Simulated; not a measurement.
# Calculations on C$_{2}$H$_{6}$N$_{2}$O

**1. Relaxation**

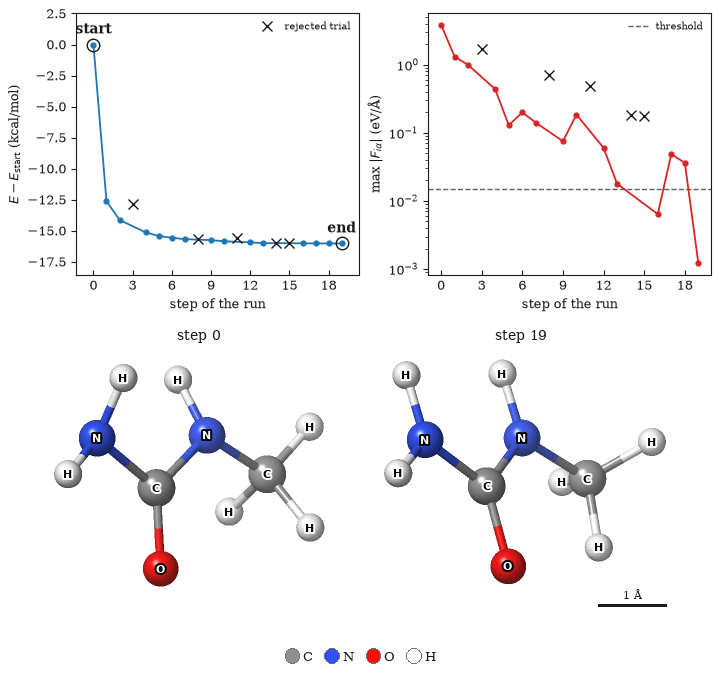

First and last geometry of a relaxation of C₂H₆N₂O, with the history of the run. A ball-and-stick model, seen from a free direction.

The run was meant to prepare an end point of a later path (torsion) calculation, from a guessed geometry; whether the relaxed structure still is that end point isn't judged here.

Method: RKS PBE/6-31G. (no spin polarisation; force threshold 0.015 eV/Å; at most 40 steps)

**Did the run converge, and what did it change?**

It converged. The atom that moves furthest after the best rigid fit is an H atom (0.66 Å). By element the largest moves are H 0.66 Å, O 0.46 Å, C 0.20 Å, N 0.15 Å. Near-neighbour distances that change, for instance: C–N 1.382 → 1.458 Å, H–N 0.942 → 1.013 Å, C–H 1.053 → 1.105 Å, C–O 1.214 → 1.263 Å. Bond angles that change, for instance: C–N–H 111.8° → 124.3°, N–C–H 113.1° → 106.6°, N–C–O 128.3° → 123.0°. After 14 accepted moves (19 points after the start) the energy has fallen by 16.0 kcal/mol. Largest force component: 3.9 eV/Å at the start, 0.0012 eV/Å at the end. The line search rejected the trial steps at points 3, 8, 11, 14, 15 of the run, counted from 0. The forces were under the threshold at step 16 (counted from 0), but the run went on from there.

**2. Relaxation**

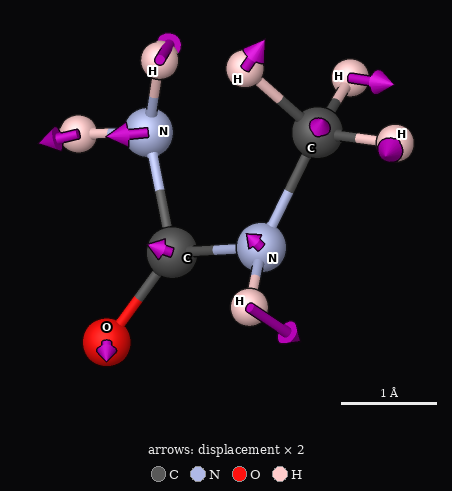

This is a relaxation of C₂H₆N₂O. The starting structure is drawn; purple arrows show the displacements, magnified 2 times. The two geometries are superimposed by the best rigid fit.

The picture is a ball-and-stick view, seen from a free direction.

The run was meant to prepare an end point of a later path (torsion) calculation, from a guessed geometry; whether the relaxed structure still is that end point isn't judged here.

Theory: RKS PBE/6-31G.

Input file:
```yaml
crystal:
  periodic: [false, false, false]
  atoms:
    - { symbol: C, position_ang: [-1.3401, 0.3848, 0.8118] }
    - { symbol: "N", position_ang: [-0.2743, -0.3531, 0.3314] }
    - { symbol: C, position_ang: [0.6004, 0.214, -0.5348] }
    - { symbol: "N", position_ang: [0.29004, 1.57094, -0.83235] }
    - { symbol: O, position_ang: [1.51792, -0.31295, -1.13079] }
    - { symbol: H, position_ang: [-1.0398, 1.4107, 1.1763] }
    - { symbol: H, position_ang: [-2.0531, 0.5958, -0.0273] }
    - { symbol: H, position_ang: [-1.8514, -0.1074, 1.5899] }
    - { symbol: H, position_ang: [-0.4355, -1.3133, 0.1997] }
    - { symbol: H, position_ang: [0.82381, 1.92441, -1.5239] }
    - { symbol: H, position_ang: [-0.70574, 1.74058, -0.8122] }
basis:
  gaussian: { orbitals: "6-31G" }
hamiltonian:
  xc: pbe
relax:
  f_tol: 0.015
  max_steps: 40
```

Launched with:
```bash
dft run input.yaml --threads 1 --pin off --max-ram 2048MiB --backend cpu --events-out ev --progress --plain --runs-dir out
```

### Atoms of which element are displaced furthest, and by how much?

Hydrogen: up to 0.44 Å, against 0.23 Å for nitrogen.

### What did the optimiser do to the structure, and how much energy did it gain?

The largest move after the best rigid fit is that of H9, 0.44 Å. By element the largest moves are H 0.44 Å, N 0.23 Å, C 0.15 Å, O 0.13 Å. Among the contacts that change: C1–N2 1.382 → 1.458 Å, N4–H10 0.942 → 1.013 Å, C3–O5 1.214 → 1.263 Å, C1–H8 1.053 → 1.100 Å. Bond angles that change, for instance: C3–N4–H11 111.8° → 124.4°, C1–N2–C3 119.8° → 126.2°, N2–C3–O5 128.3° → 122.0°. The energy falls by 0.896 eV in 7 geometry steps. Largest force component: 3.4 eV/Å at the start, 0.011 eV/Å at the end. The run took about 18 core-seconds on a shared host.

**3. Path**

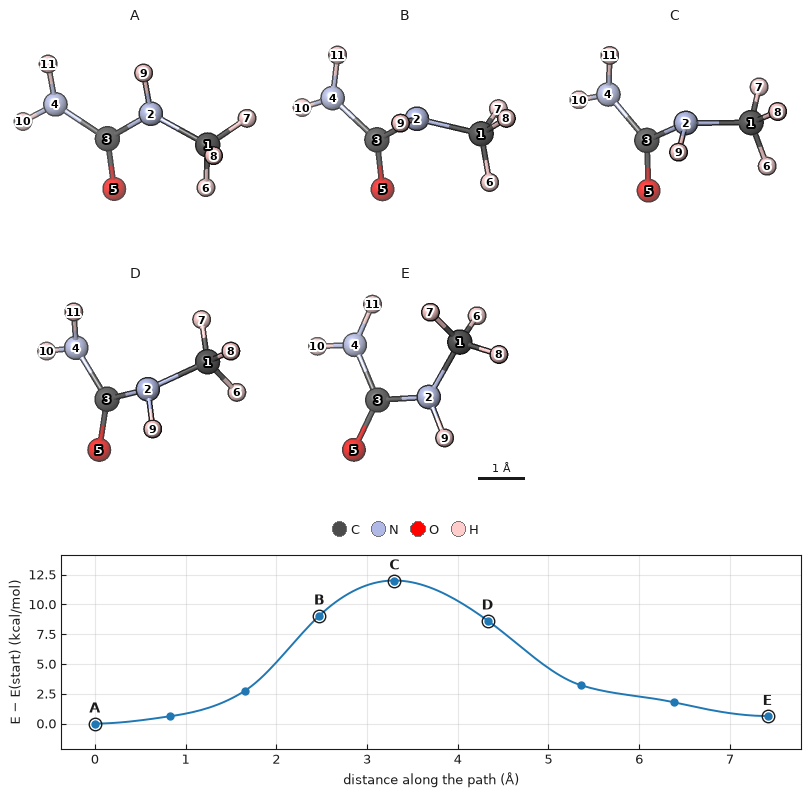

A nudged-elastic-band calculation for C₂H₆N₂O. Images are numbered from 0 (start) to 8 (end). Frames A to E are images 0, 3, 4, 5, 8. The picture is a ball-and-stick view, seen at a tilt.

All numbers below come from RKS PBE/6-31G.

Input file:
```yaml
crystal:
  periodic: [false, false, false]
  atoms:
    - { symbol: C, position_ang: [-1.461284, 0.421122, 0.739782] }
    - { symbol: "N", position_ang: [-0.355942, -0.366125, 0.206246] }
    - { symbol: C, position_ang: [0.73657, 0.251636, -0.388199] }
    - { symbol: "N", position_ang: [1.718175, -0.610772, -0.854343] }
    - { symbol: O, position_ang: [0.840444, 1.505373, -0.502084] }
    - { symbol: H, position_ang: [-1.206125, 1.477941, 0.566591] }
    - { symbol: H, position_ang: [-2.412599, 0.194, 0.225354] }
    - { symbol: H, position_ang: [-1.594297, 0.257687, 1.824491] }
    - { symbol: H, position_ang: [-0.401265, -1.379075, 0.272155] }
    - { symbol: H, position_ang: [2.526813, -0.188022, -1.293196] }
    - { symbol: H, position_ang: [1.67491, -1.620866, -0.776196] }
basis:
  gaussian: { orbitals: "6-31G" }
hamiltonian:
  xc: pbe
neb:
  order_check: false
  images: 7
  f_tol: 0.03
  max_iterations: 60
  initial_path: idpp
  final_atoms:
    - { symbol: C, position_ang: [-1.36016441, 0.08486621, 0.3352601] }
    - { symbol: "N", position_ang: [-0.01086335, 0.1425389, 0.88372667] }
    - { symbol: C, position_ang: [1.17175115, -0.00245366, 0.17091108] }
    - { symbol: "N", position_ang: [1.0264824, -0.23377817, -1.18789285] }
    - { symbol: O, position_ang: [2.30235858, 0.07174476, 0.72858447] }
    - { symbol: H, position_ang: [-1.53359344, 0.87122245, -0.42601163] }
    - { symbol: H, position_ang: [-1.58577631, -0.90024464, -0.11990896] }
    - { symbol: H, position_ang: [-2.0841778, 0.24613935, 1.14752385] }
    - { symbol: H, position_ang: [0.12482446, 0.31072366, 1.87540263] }
    - { symbol: H, position_ang: [1.87962063, -0.34220267, -1.72266072] }
    - { symbol: H, position_ang: [0.13493809, -0.30565721, -1.66433364] }
```

Launched with:
```bash
dft run input.yaml --threads 1 --pin off --max-ram 2048MiB --backend cpu --events-out ev --progress --plain --runs-dir out
```

### Read off the barrier and say what moves.

The motion is a rotation about the N2–C3 bond by about 180°, with a turn of about 60° about C1–N2. No bond forms or breaks between the ends. Among the angles between lasting bonds that change up to the highest image: C3–N2–H9 120.4° → 108.7°, C1–N2–H9 118.7° → 110.1°. Forward barrier 12.0 kcal/mol, backward barrier 11.4 kcal/mol, with image 4 at the top; the reaction energy is +0.6 kcal/mol. The band converged in 47 iterations. The largest component of the band force went from 1.7 to 0.023 eV/Å. The climbing image converged on the top of the path. Its vibrational analysis gives one imaginary mode (147i cm⁻¹), as a transition state must have.

The run took roughly 9 core-minutes on a shared host.
